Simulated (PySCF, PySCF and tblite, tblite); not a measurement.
# C₅H₁₀O₃: conformers and averaged spectra, part 2 of 4

PySCF and tblite. Atoms count from 0. Earlier steps stand in the parts before.

## 8. Shieldings, conformer 1: PBE0/pcSseg-1

What the job is given:

```
{"job": {"xc": "PBE0", "basis": "pcSseg-1", "kind": "nmr", "pop": true}, "charge": 0, "multiplicity": 1}
C      2.527660    -0.237403    -0.243571
O      1.356013     0.512881    -0.405438
C      0.574318     0.602606     0.741684
O      0.078026    -0.645342     1.110864
C     -0.837732    -1.184290     0.174992
C     -1.964320    -0.198327    -0.081009
C     -1.358502     1.142207    -0.458220
O     -0.410359     1.533391     0.517874
H      3.184423     0.202954     0.531116
H      2.314561    -1.282081     0.040922
H      3.062954    -0.225731    -1.201948
H      1.170296     0.953679     1.603347
H     -0.317973    -1.425332    -0.771298
H     -1.205077    -2.124937     0.609049
H     -2.562027    -0.082328     0.837888
H     -2.631168    -0.564828    -0.877610
H     -2.113788     1.940060    -0.487396
H     -0.876062     1.089137    -1.450762
```

What it wrote:

```text
coarse grid: 14888 points
cycle   1  E = -421.4691403214  dE =  1.282e+00  |g| = 8.752e-01  |ddm| = 3.639e+00
cycle   2  E = -421.3734914046  dE =  9.565e-02  |g| = 1.164e+00  |ddm| = 1.321e+00
cycle   3  E = -421.6031688733  dE = -2.297e-01  |g| = 7.135e-02  |ddm| = 7.995e-01
cycle   4  E = -421.6039535229  dE = -7.846e-04  |g| = 2.911e-02  |ddm| = 5.811e-02
cycle   5  E = -421.6041357949  dE = -1.823e-04  |g| = 7.983e-03  |ddm| = 2.611e-02
cycle   6  E = -421.6041478558  dE = -1.206e-05  |g| = 2.278e-03  |ddm| = 6.524e-03
cycle   7  E = -421.6041487405  dE = -8.847e-07  |g| = 4.769e-04  |ddm| = 1.776e-03
final grid: 143384 points
cycle   8  E = -421.6843300504  dE = -3.001e-05  |g| = 1.571e-02  |ddm| = 2.773e-02
cycle   9  E = -421.6842915033  dE =  3.855e-05  |g| = 2.164e-02  |ddm| = 2.082e-02
cycle  10  E = -421.6843742583  dE = -8.275e-05  |g| = 8.855e-04  |ddm| = 1.257e-02
cycle  11  E = -421.6843744318  dE = -1.735e-07  |g| = 1.771e-04  |ddm| = 9.367e-04
cycle  12  E = -421.6843744375  dE = -5.751e-09  |g| = 6.155e-05  |ddm| = 1.628e-04
cycle  13  E = -421.6843744381  dE = -5.591e-10  |g| = 2.677e-05  |ddm| = 5.777e-05
converged SCF energy = -421.6843744381

GIAO shielding tensors (ppm)
atom      isotropic    diamagn.    paramagn.     s11        s22        s33       span
  0 C      131.629     243.005    -111.376    103.089    109.619    182.180     79.091
  1 O      270.153     400.253    -130.100    213.050    269.255    328.154    115.104
  2 C       73.797     242.781    -168.984     57.395     71.809     92.188     34.793
  3 O      260.370     398.665    -138.296    219.295    255.831    305.983     86.688
  4 C      126.293     244.582    -118.289    105.016    115.668    158.194     53.178
  5 C      157.011     249.583     -92.572    147.772    155.701    167.559     19.788
  6 C      124.870     244.571    -119.701    105.032    111.885    157.693     52.661
  7 O      251.928     396.948    -145.020    183.839    262.145    309.799    125.960
  8 H       28.302      27.745       0.557     24.287     25.627     34.993     10.706
  9 H       27.964      29.478      -1.514     23.263     26.766     33.863     10.600
 10 H       27.775      27.989      -0.215     23.865     25.365     34.094     10.230
 11 H       26.364      29.593      -3.229     23.524     24.236     31.331      7.808
 12 H       27.327      31.106      -3.779     23.044     27.035     31.902      8.859
 13 H       27.807      29.195      -1.388     23.295     26.599     33.526     10.231
 14 H       29.191      29.252      -0.061     25.618     27.306     34.649      9.031
 15 H       30.455      29.156       1.299     27.000     27.304     37.061     10.061
 16 H       27.748      28.447      -0.698     23.303     26.436     33.506     10.202
 17 H       27.105      30.280      -3.175     23.224     26.296     31.794      8.569
```

Run time: 29 s. Hardware: 1 thread of Arm Neoverse V2, shared host; peak memory 1.1 GiB.

In short: HOMO -7.63 eV, LUMO 1.51 eV; dipole 1.76 D.

The fields below are evaluated on a grid from the run's orbitals.

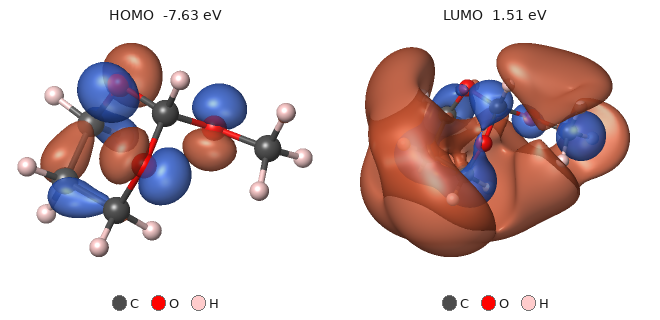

PBE0/pcSseg-1 orbitals near the gap, drawn at the value that encloses 70 % of each; the two colours are the two signs.

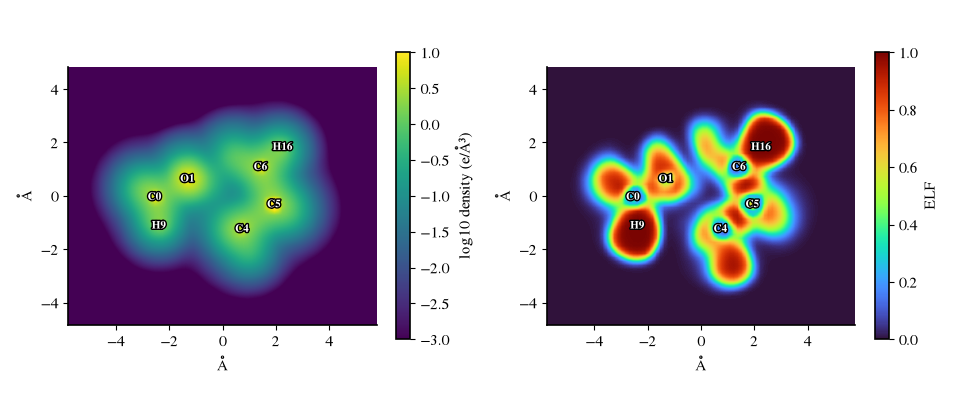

Density (left) and ELF (right) in a plane through or near 7 of the atoms.

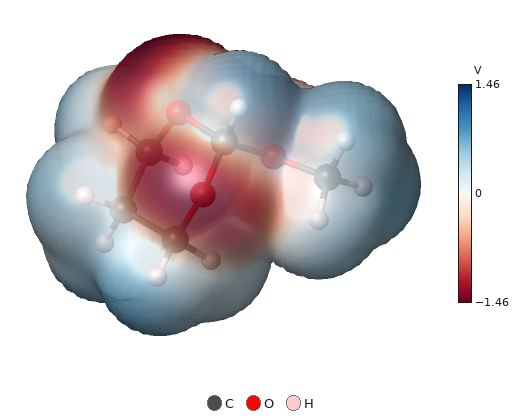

The potential that a unit positive charge feels on the 0.002 e/bohr³ surface, from -1.46 V near O7 to 0.81 V near H15.

## 9. Single-point energy, conformer 1: PBE0/def2-TZVP

The job, as its differences from that of step 8:

```diff
@@ -1,2 +1,2 @@
-{"job": {"xc": "PBE0", "basis": "pcSseg-1", "kind": "nmr", "pop": true}, "charge": 0, "multiplicity": 1}
+{"job": {"xc": "PBE0", "basis": "def2-TZVP", "kind": "sp"}, "charge": 0, "multiplicity": 1}
 C      2.527660    -0.237403    -0.243571
```

What it wrote:

```text
coarse grid: 14888 points
cycle   1  E = -421.7618699763  dE =  1.268e+00  |g| = 9.000e-01  |ddm| = 3.102e+00
cycle   2  E = -421.6431369731  dE =  1.187e-01  |g| = 1.238e+00  |ddm| = 1.559e+00
cycle   3  E = -421.9016471728  dE = -2.585e-01  |g| = 7.910e-02  |ddm| = 1.011e+00
cycle   4  E = -421.9025633636  dE = -9.162e-04  |g| = 3.563e-02  |ddm| = 6.722e-02
cycle   5  E = -421.9028292362  dE = -2.659e-04  |g| = 9.358e-03  |ddm| = 2.985e-02
cycle   6  E = -421.9028453087  dE = -1.607e-05  |g| = 2.642e-03  |ddm| = 7.767e-03
cycle   7  E = -421.9028464671  dE = -1.158e-06  |g| = 7.270e-04  |ddm| = 2.190e-03
final grid: 143384 points
cycle   8  E = -421.8926801066  dE = -8.804e-05  |g| = 1.528e-02  |ddm| = 7.906e-02
cycle   9  E = -421.8926427167  dE =  3.739e-05  |g| = 2.115e-02  |ddm| = 1.900e-02
cycle  10  E = -421.8927208703  dE = -7.815e-05  |g| = 1.078e-03  |ddm| = 1.141e-02
cycle  11  E = -421.8927211007  dE = -2.304e-07  |g| = 3.155e-04  |ddm| = 1.319e-03
cycle  12  E = -421.8927211210  dE = -2.033e-08  |g| = 8.683e-05  |ddm| = 3.651e-04
cycle  13  E = -421.8927211221  dE = -1.135e-09  |g| = 3.793e-05  |ddm| = 9.181e-05
cycle  14  E = -421.8927211224  dE = -2.478e-10  |g| = 6.026e-06  |ddm| = 3.196e-05
converged SCF energy = -421.8927211224
```

It took 23 s on 1 thread of Arm Neoverse V2, shared host; peak memory 1.1 GiB.

This run: HOMO -7.64 eV, LUMO 1.29 eV; dipole 1.64 D.

## 10. Shieldings, conformer 2: PBE0/pcSseg-1

What the job is given:

```
{"job": {"xc": "PBE0", "basis": "pcSseg-1", "kind": "nmr", "pop": false}, "charge": 0, "multiplicity": 1}
C      2.616574     0.315697     0.563626
O      2.030641     0.357901    -0.720077
C      0.689595     0.173295    -0.761770
O      0.051546     1.177204    -0.031049
C     -1.350955     1.060956    -0.043615
C     -1.774841    -0.300450     0.481362
C     -1.009506    -1.361344    -0.291604
O      0.370905    -1.089808    -0.259962
H      2.464280    -0.665255     1.039948
H      3.690844     0.487505     0.420041
H      2.205350     1.101468     1.216094
H      0.381870     0.237782    -1.829756
H     -1.745916     1.883823     0.568871
H     -1.732297     1.201344    -1.077321
H     -2.861828    -0.442514     0.374069
H     -1.522214    -0.374648     1.551101
H     -1.364509    -1.390609    -1.343697
H     -1.148297    -2.366027     0.132084
```

What it wrote:

```text
coarse grid: 14888 points
cycle   1  E = -421.4656182827  dE =  1.302e+00  |g| = 8.822e-01  |ddm| = 3.612e+00
cycle   2  E = -421.3557255889  dE =  1.099e-01  |g| = 1.201e+00  |ddm| = 1.416e+00
cycle   3  E = -421.6021469253  dE = -2.464e-01  |g| = 7.567e-02  |ddm| = 8.739e-01
cycle   4  E = -421.6030345517  dE = -8.876e-04  |g| = 3.284e-02  |ddm| = 6.867e-02
cycle   5  E = -421.6032771135  dE = -2.426e-04  |g| = 8.063e-03  |ddm| = 3.089e-02
cycle   6  E = -421.6032898005  dE = -1.269e-05  |g| = 1.807e-03  |ddm| = 6.161e-03
cycle   7  E = -421.6032902865  dE = -4.860e-07  |g| = 6.023e-04  |ddm| = 1.356e-03
final grid: 143384 points
cycle   8  E = -421.6830510449  dE = -3.529e-05  |g| = 1.535e-02  |ddm| = 2.887e-02
cycle   9  E = -421.6830124588  dE =  3.859e-05  |g| = 2.140e-02  |ddm| = 2.053e-02
cycle  10  E = -421.6830931091  dE = -8.065e-05  |g| = 9.869e-04  |ddm| = 1.251e-02
cycle  11  E = -421.6830933333  dE = -2.242e-07  |g| = 1.717e-04  |ddm| = 1.083e-03
cycle  12  E = -421.6830933395  dE = -6.208e-09  |g| = 3.717e-05  |ddm| = 1.717e-04
cycle  13  E = -421.6830933397  dE = -2.501e-10  |g| = 1.340e-05  |ddm| = 4.173e-05
converged SCF energy = -421.6830933397

GIAO shielding tensors (ppm)
atom      isotropic    diamagn.    paramagn.     s11        s22        s33       span
  0 C      136.313     245.198    -108.886    112.099    114.040    182.799     70.700
  1 O      266.442     393.823    -127.381    206.091    273.567    319.667    113.576
  2 C       72.366     240.458    -168.093     63.376     76.687     77.035     13.659
  3 O      240.642     401.084    -160.442    162.545    272.026    287.356    124.812
  4 C      118.307     243.577    -125.270     93.740    107.507    153.673     59.932
  5 C      157.512     249.880     -92.368    147.039    154.941    170.556     23.517
  6 C      118.305     243.626    -125.320     93.778    107.500    153.638     59.860
  7 O      240.442     401.084    -160.642    162.345    271.619    287.361    125.015
  8 H       27.765      30.064      -2.298     23.003     26.791     33.501     10.498
  9 H       28.177      27.448       0.729     24.001     26.116     34.414     10.413
 10 H       27.749      30.076      -2.327     22.975     26.813     33.459     10.484
 11 H       26.320      29.492      -3.172     23.357     24.900     30.704      7.348
 12 H       27.280      28.719      -1.439     22.629     26.274     32.935     10.306
 13 H       27.672      29.649      -1.977     23.075     26.915     33.026      9.950
 14 H       30.562      29.021       1.541     27.158     27.228     37.300     10.142
 15 H       29.466      30.625      -1.160     26.451     27.297     34.649      8.198
 16 H       27.678      29.659      -1.982     23.089     26.919     33.024      9.935
 17 H       27.281      28.724      -1.442     22.630     26.272     32.942     10.312
```

It took 19 s on 1 thread of Arm Neoverse V2, shared host; peak memory 0.98 GiB.

In short: HOMO -7.71 eV, LUMO 1.43 eV; dipole 2.61 D.

## 11. Single-point energy, conformer 2: PBE0/def2-TZVP

The job, as its differences from that of step 10:

```diff
@@ -1,2 +1,2 @@
-{"job": {"xc": "PBE0", "basis": "pcSseg-1", "kind": "nmr", "pop": false}, "charge": 0, "multiplicity": 1}
+{"job": {"xc": "PBE0", "basis": "def2-TZVP", "kind": "sp"}, "charge": 0, "multiplicity": 1}
 C      2.616574     0.315697     0.563626
```

What it wrote:

```text
coarse grid: 14888 points
cycle   1  E = -421.7595001593  dE =  1.287e+00  |g| = 9.067e-01  |ddm| = 3.015e+00
cycle   2  E = -421.6236797160  dE =  1.358e-01  |g| = 1.279e+00  |ddm| = 1.621e+00
cycle   3  E = -421.9015814234  dE = -2.779e-01  |g| = 8.489e-02  |ddm| = 1.060e+00
cycle   4  E = -421.9026530239  dE = -1.072e-03  |g| = 4.019e-02  |ddm| = 7.697e-02
cycle   5  E = -421.9030055189  dE = -3.525e-04  |g| = 9.700e-03  |ddm| = 3.368e-02
cycle   6  E = -421.9030228805  dE = -1.736e-05  |g| = 2.357e-03  |ddm| = 6.897e-03
cycle   7  E = -421.9030236844  dE = -8.039e-07  |g| = 8.221e-04  |ddm| = 1.873e-03
final grid: 143384 points
cycle   8  E = -421.8921685640  dE = -9.688e-05  |g| = 1.487e-02  |ddm| = 8.274e-02
cycle   9  E = -421.8921313744  dE =  3.719e-05  |g| = 2.083e-02  |ddm| = 1.906e-02
cycle  10  E = -421.8922072821  dE = -7.591e-05  |g| = 1.189e-03  |ddm| = 1.124e-02
cycle  11  E = -421.8922075790  dE = -2.969e-07  |g| = 3.061e-04  |ddm| = 1.477e-03
cycle  12  E = -421.8922075998  dE = -2.083e-08  |g| = 6.069e-05  |ddm| = 3.687e-04
cycle  13  E = -421.8922076005  dE = -6.853e-10  |g| = 1.659e-05  |ddm| = 5.965e-05
converged SCF energy = -421.8922076005
```

Wall time 21 s (1 thread of Arm Neoverse V2, shared host); peak memory 1.1 GiB.

This run: HOMO -7.71 eV, LUMO 1.23 eV; dipole 2.44 D.

## 12. Shieldings, conformer 3: PBE0/pcSseg-1

What the job is given:

```
{"job": {"xc": "PBE0", "basis": "pcSseg-1", "kind": "nmr", "pop": false}, "charge": 0, "multiplicity": 1}
C      2.473406     0.155603    -0.476359
O      1.310442     0.568958     0.185121
C      0.547981    -0.470667     0.710321
O      0.108585    -1.331500    -0.298259
C     -1.173765    -1.027602    -0.813104
C     -1.447401     0.465343    -0.774256
C     -1.327475     0.937869     0.673249
O     -0.486189     0.071066     1.424117
H      2.244666    -0.490727    -1.340941
H      2.992718     1.058685    -0.824640
H      3.149623    -0.399987     0.202305
H      1.155163    -1.081948     1.403816
H     -1.203084    -1.416596    -1.841476
H     -1.943586    -1.567425    -0.229301
H     -2.448501     0.683026    -1.176544
H     -0.710047     0.980503    -1.407025
H     -2.301668     0.899715     1.183587
H     -0.949627     1.971999     0.729812
```

What it wrote:

```text
coarse grid: 14888 points
cycle   1  E = -421.4625789547  dE =  1.275e+00  |g| = 8.764e-01  |ddm| = 3.617e+00
cycle   2  E = -421.3657301090  dE =  9.685e-02  |g| = 1.167e+00  |ddm| = 1.300e+00
cycle   3  E = -421.5966458530  dE = -2.309e-01  |g| = 7.157e-02  |ddm| = 7.875e-01
cycle   4  E = -421.5974405554  dE = -7.947e-04  |g| = 2.914e-02  |ddm| = 5.900e-02
cycle   5  E = -421.5976209110  dE = -1.804e-04  |g| = 7.857e-03  |ddm| = 2.577e-02
cycle   6  E = -421.5976321814  dE = -1.127e-05  |g| = 2.215e-03  |ddm| = 6.108e-03
cycle   7  E = -421.5976330261  dE = -8.446e-07  |g| = 4.753e-04  |ddm| = 1.767e-03
final grid: 143384 points
cycle   8  E = -421.6784214518  dE = -3.703e-05  |g| = 1.546e-02  |ddm| = 2.759e-02
cycle   9  E = -421.6783843299  dE =  3.712e-05  |g| = 2.130e-02  |ddm| = 2.065e-02
cycle  10  E = -421.6784647126  dE = -8.038e-05  |g| = 9.396e-04  |ddm| = 1.223e-02
cycle  11  E = -421.6784649024  dE = -1.899e-07  |g| = 2.052e-04  |ddm| = 9.501e-04
cycle  12  E = -421.6784649095  dE = -7.063e-09  |g| = 8.263e-05  |ddm| = 1.896e-04
cycle  13  E = -421.6784649106  dE = -1.054e-09  |g| = 2.962e-05  |ddm| = 7.551e-05
cycle  14  E = -421.6784649107  dE = -1.530e-10  |g| = 4.050e-06  |ddm| = 2.340e-05
converged SCF energy = -421.6784649107

GIAO shielding tensors (ppm)
atom      isotropic    diamagn.    paramagn.     s11        s22        s33       span
  0 C      132.239     243.167    -110.928    104.439    111.337    180.941     76.502
  1 O      244.279     401.535    -157.256    171.552    240.571    320.715    149.163
  2 C       73.447     242.621    -169.174     54.938     72.582     92.823     37.885
  3 O      256.879     399.348    -142.469    223.041    263.932    283.664     60.623
  4 C      124.699     241.904    -117.205    100.762    111.454    161.880     61.118
  5 C      159.208     251.440     -92.232    149.889    163.241    164.493     14.605
  6 C      124.118     242.737    -118.620    101.863    109.807    160.683     58.820
  7 O      261.941     396.862    -134.921    211.038    269.483    305.303     94.265
  8 H       27.777      29.511      -1.734     23.123     26.725     33.483     10.360
  9 H       27.829      28.130      -0.301     23.881     25.469     34.138     10.258
 10 H       28.352      27.923       0.429     24.343     25.619     35.094     10.751
 11 H       26.204      29.556      -3.352     23.385     23.824     31.403      8.018
 12 H       27.589      28.597      -1.008     23.206     26.288     33.273     10.067
 13 H       27.429      29.118      -1.688     22.928     25.942     33.418     10.490
 14 H       30.128      29.280       0.848     26.016     27.329     37.037     11.021
 15 H       28.991      31.871      -2.880     25.641     28.029     33.303      7.663
 16 H       27.612      28.751      -1.139     22.821     26.598     33.417     10.596
 17 H       27.221      29.408      -2.187     23.521     25.346     32.796      9.276
```

It took 20 s on 1 thread of Arm Neoverse V2, shared host; peak memory 0.98 GiB.

Key values: HOMO -7.60 eV, LUMO 1.47 eV; dipole 1.66 D.

## 13. Single-point energy, conformer 3: PBE0/def2-TZVP

The job, as its differences from that of step 12:

```diff
@@ -1,2 +1,2 @@
-{"job": {"xc": "PBE0", "basis": "pcSseg-1", "kind": "nmr", "pop": false}, "charge": 0, "multiplicity": 1}
+{"job": {"xc": "PBE0", "basis": "def2-TZVP", "kind": "sp"}, "charge": 0, "multiplicity": 1}
 C      2.473406     0.155603    -0.476359
```

What it wrote:

```text
coarse grid: 14888 points
cycle   1  E = -421.7549151325  dE =  1.261e+00  |g| = 9.009e-01  |ddm| = 3.051e+00
cycle   2  E = -421.6343680645  dE =  1.205e-01  |g| = 1.243e+00  |ddm| = 1.612e+00
cycle   3  E = -421.8945562926  dE = -2.602e-01  |g| = 8.004e-02  |ddm| = 1.055e+00
cycle   4  E = -421.8955042224  dE = -9.479e-04  |g| = 3.571e-02  |ddm| = 6.812e-02
cycle   5  E = -421.8957667913  dE = -2.626e-04  |g| = 9.339e-03  |ddm| = 2.987e-02
cycle   6  E = -421.8957821019  dE = -1.531e-05  |g| = 2.638e-03  |ddm| = 7.216e-03
cycle   7  E = -421.8957832679  dE = -1.166e-06  |g| = 7.107e-04  |ddm| = 2.185e-03
final grid: 143384 points
cycle   8  E = -421.8865713753  dE = -9.459e-05  |g| = 1.511e-02  |ddm| = 8.177e-02
cycle   9  E = -421.8865347991  dE =  3.658e-05  |g| = 2.093e-02  |ddm| = 1.993e-02
cycle  10  E = -421.8866117589  dE = -7.696e-05  |g| = 1.142e-03  |ddm| = 1.171e-02
cycle  11  E = -421.8866120082  dE = -2.493e-07  |g| = 3.534e-04  |ddm| = 1.378e-03
cycle  12  E = -421.8866120317  dE = -2.351e-08  |g| = 1.127e-04  |ddm| = 4.059e-04
cycle  13  E = -421.8866120336  dE = -1.943e-09  |g| = 4.180e-05  |ddm| = 1.056e-04
cycle  14  E = -421.8866120340  dE = -3.143e-10  |g| = 6.090e-06  |ddm| = 3.487e-05
converged SCF energy = -421.8866120340
```

It took 23 s on 1 thread of Arm Neoverse V2, shared host; peak memory 1.1 GiB.

In short: HOMO -7.62 eV, LUMO 1.28 eV; dipole 1.53 D.

## 14. Shieldings, conformer 4: PBE0/pcSseg-1

What the job is given:

```
{"job": {"xc": "PBE0", "basis": "pcSseg-1", "kind": "nmr", "pop": false}, "charge": 0, "multiplicity": 1}
C     -2.378287    -0.305380     0.991372
O     -1.163182     0.389043     1.062729
C     -0.669502     0.781740    -0.179172
O     -0.284341    -0.308345    -0.944316
C      0.695645    -1.135663    -0.329548
C      1.642987    -0.313287     0.540903
C      1.656859     1.106504     0.009501
O      0.360296     1.669765     0.040071
H     -3.168833     0.307937     0.517323
H     -2.287198    -1.245890     0.418924
H     -2.686402    -0.538512     2.019000
H     -1.459208     1.296302    -0.759180
H      0.209364    -1.937854     0.253990
H      1.235463    -1.609100    -1.163992
H      2.656345    -0.743029     0.534034
H      1.287507    -0.292617     1.581565
H      2.047751     1.123062    -1.026072
H      2.295977     1.761643     0.618240
```

What it wrote:

```text
coarse grid: 14888 points
cycle   1  E = -421.4612919775  dE =  1.279e+00  |g| = 8.787e-01  |ddm| = 3.627e+00
cycle   2  E = -421.3623619421  dE =  9.893e-02  |g| = 1.173e+00  |ddm| = 1.326e+00
cycle   3  E = -421.5962341430  dE = -2.339e-01  |g| = 7.525e-02  |ddm| = 8.055e-01
cycle   4  E = -421.5970762277  dE = -8.421e-04  |g| = 3.364e-02  |ddm| = 6.352e-02
cycle   5  E = -421.5972963899  dE = -2.202e-04  |g| = 9.946e-03  |ddm| = 2.863e-02
cycle   6  E = -421.5973112463  dE = -1.486e-05  |g| = 3.699e-03  |ddm| = 8.142e-03
cycle   7  E = -421.5973138238  dE = -2.577e-06  |g| = 3.559e-04  |ddm| = 2.721e-03
final grid: 143384 points
cycle   8  E = -421.6778524695  dE = -3.293e-05  |g| = 1.572e-02  |ddm| = 2.795e-02
cycle   9  E = -421.6778141012  dE =  3.837e-05  |g| = 2.164e-02  |ddm| = 2.094e-02
cycle  10  E = -421.6778970519  dE = -8.295e-05  |g| = 9.120e-04  |ddm| = 1.240e-02
cycle  11  E = -421.6778972371  dE = -1.852e-07  |g| = 1.882e-04  |ddm| = 9.807e-04
cycle  12  E = -421.6778972438  dE = -6.659e-09  |g| = 5.704e-05  |ddm| = 1.709e-04
cycle  13  E = -421.6778972442  dE = -4.344e-10  |g| = 2.785e-05  |ddm| = 5.208e-05
converged SCF energy = -421.6778972442

GIAO shielding tensors (ppm)
atom      isotropic    diamagn.    paramagn.     s11        s22        s33       span
  0 C      131.051     243.431    -112.380    101.191    109.676    182.285     81.094
  1 O      246.633     399.970    -153.338    199.040    229.594    311.264    112.224
  2 C       72.580     242.568    -169.988     53.495     71.338     92.906     39.412
  3 O      267.502     398.282    -130.781    242.015    257.976    302.514     60.499
  4 C      124.889     242.843    -117.954    101.893    112.422    160.352     58.459
  5 C      159.142     251.739     -92.597    149.224    163.427    164.775     15.551
  6 C      124.766     242.791    -118.025    100.774    112.057    161.468     60.695
  7 O      248.573     396.887    -148.315    196.333    267.545    281.841     85.508
  8 H       28.251      27.922       0.329     24.215     25.665     34.874     10.659
  9 H       28.060      29.747      -1.687     23.276     26.803     34.101     10.825
 10 H       27.710      27.880      -0.170     23.848     25.231     34.051     10.202
 11 H       26.249      29.865      -3.616     23.072     24.493     31.182      8.110
 12 H       27.456      30.308      -2.851     23.401     26.288     32.679      9.278
 13 H       27.618      29.476      -1.858     22.860     26.519     33.475     10.615
 14 H       30.084      29.273       0.810     25.971     27.227     37.052     11.081
 15 H       28.900      31.226      -2.327     25.338     27.983     33.379      8.040
 16 H       27.479      29.174      -1.695     23.073     25.964     33.399     10.326
 17 H       27.544      27.881      -0.337     23.163     26.120     33.350     10.187
```

It took 18 s on 1 thread of Arm Neoverse V2, shared host; peak memory 0.98 GiB.

This run: HOMO -7.53 eV, LUMO 1.41 eV; dipole 1.83 D.

(Continued in part 3 of 4.)
